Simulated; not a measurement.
# Density of states of amorphous Si₃N₄ at 3.16 g/cm³ by PBEsol, PBE, r²SCAN and HSE06

Amorphous Si₃N₄ at 3.16 g/cm³. The cell has 84 atoms. It was melted and quenched with a machine-learned potential, then relaxed with PBE. The same atoms were then run with PBEsol, PBE, r²SCAN and HSE06, each at the Γ point alone. Each curve has its zero at its own highest filled level.

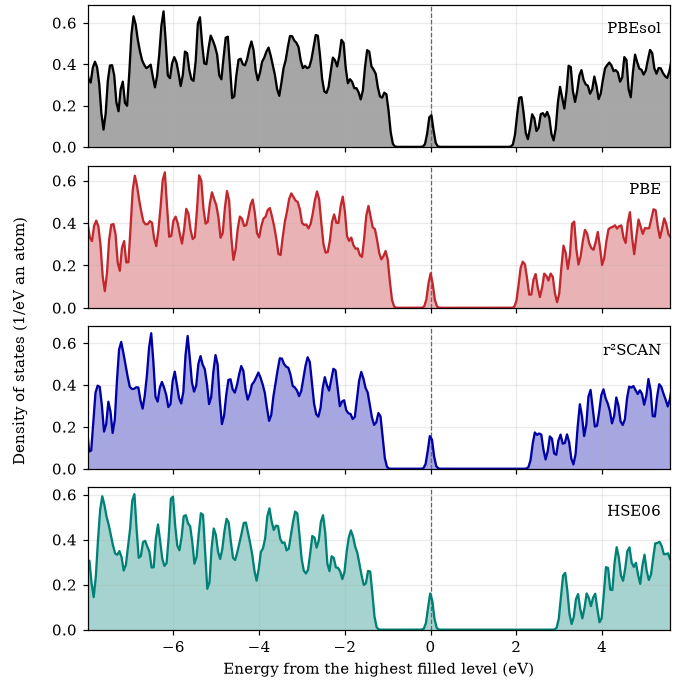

| functional | gap (eV) |
| --- | --- |
| PBEsol | 2.05 |
| PBE | 2.11 |
| r²SCAN | 2.43 |
| HSE06 | 3.08 |

From PBEsol to HSE06 the gap grows by 1.03 eV, from 2.05 to 3.08 eV.

Unless a measurement is named, the values are calculated.

Run times and hardware (SCF and DOS, Si3N4, 84 atoms, k-mesh 1×1×1), all on 4 threads of Arm Neoverse V2, shared host:

| level | cutoff | wall time |
| --- | --- | --- |
| PBE | 420 eV | 9.5 s |
| HSE06 | 420 eV | 2 min |
| r2SCAN | 500 eV | 25 s |
| PBEsol | 420 eV | 10 s |
